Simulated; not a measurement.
## Electronic structure of C$_{2}$H$_{7}$BrOSi in real space

```xyz
12

C    -1.1126   -0.6185    0.9340
C     0.3561   -0.3727    0.6221
Br    1.0291    1.2073    1.6597
Si    0.7388    0.0801   -1.1965
O    -0.0113    1.5348   -1.5733
H    -1.7434    0.2252    0.5885
H    -1.2912   -0.7700    2.0175
H    -1.4491   -1.5333    0.3998
H     0.9962   -1.2060    0.9767
H     0.1294   -0.9423   -2.1127
H     2.2345    0.1098   -1.3611
H     0.2005    2.2304   -0.9205
```

The calculation used RKS PBE/def2-SVP.

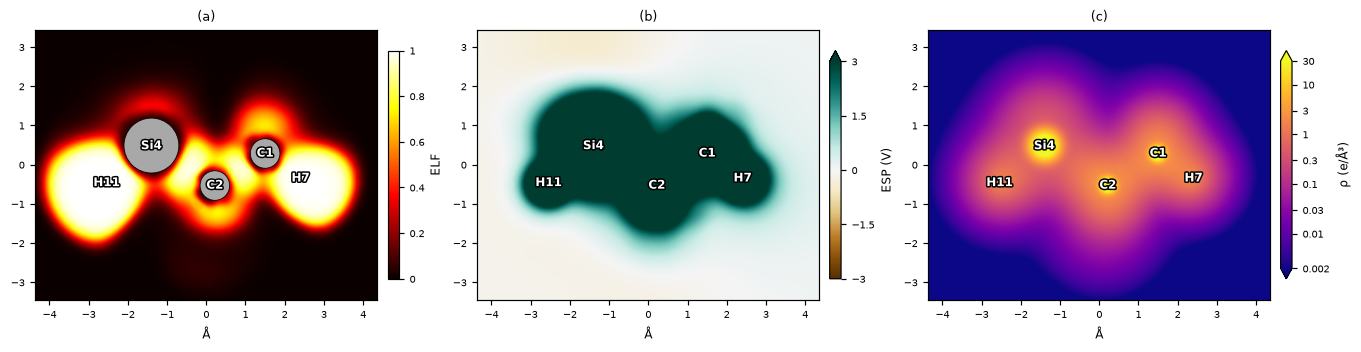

Figure 1. (a) electron localisation function; (b) electrostatic potential; (c) electron density on the plane of atoms C1, C2 and Si4. Grey discs cover the atomic cores in the ELF map.

Question: Describe what can be read from this map.

Answer: The plane passes through C, Si and H nuclei.
C–C (1.52 Å): the density is about 1.6 e/Å³ at the midpoint; the ELF peaks at about 0.95 between the atoms: a covalent bond.
C–Si (1.91 Å): ρ is about 0.92 e/Å³ halfway; the ELF peaks at about 1 between the atoms (a covalent bond).
C–H (1.11 Å): ρ is about 1.9 e/Å³ halfway; the ELF climbs to about 1 towards the hydrogen, as it does in any bond to H (a covalent bond by its length).
Si–H (1.51 Å): the density is about 0.75 e/Å³ at the midpoint; the ELF climbs to about 1 towards the hydrogen.
In this plane, outside the dense part of the molecule, the potential is most negative (−0.4 V) near H10, which lies off the plane.

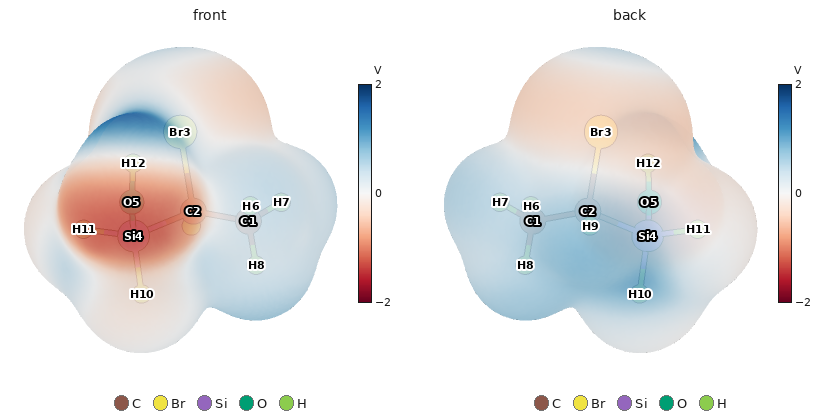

Figure 2. The molecular electrostatic potential painted on the density surface at 0.001 e/bohr³, seen from the front and from behind; red is negative and blue positive.

Question: Describe the electrostatic potential map.

Answer: The most negative region (about −1.2 V, or −28 kcal/mol for a unit charge) lies over O5, the most positive (about +1.5 V, or +35 kcal/mol for a unit charge) over H12. Br3 shows a σ-hole: about +0.4 V, or +9 kcal/mol for a unit charge at the tip opposite its bond, against about −0.2 V on its flanks. O5 is a likely acceptor of a hydrogen bond.

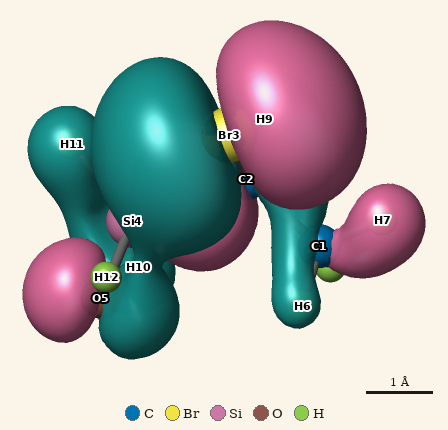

Figure 3. The HOMO at ±0.06 Å⁻³ᐟ² (teal and pink are the two phases), seen from one side.

Question: What is the character of this orbital?

Answer: It lies mainly on Br3 (about 55 %), C2 (about 15 %), Si4 (about 10 %) and O5 (about 10 %). Its energy is −6.50 eV.

The PBE/def2-SVP relaxation behind this (12 atoms in its input) needed 18 s of wall time on 2 threads of Intel Xeon Platinum 8488C (Sapphire Rapids), with a peak memory of 0.2 GiB. Launch command: `dft run input.yaml --threads 2 --pin off --max-ram 3072MiB --backend cpu --events-out ev --progress --plain --runs-dir out`. The host was shared, so the time is rough. The program was a development build.
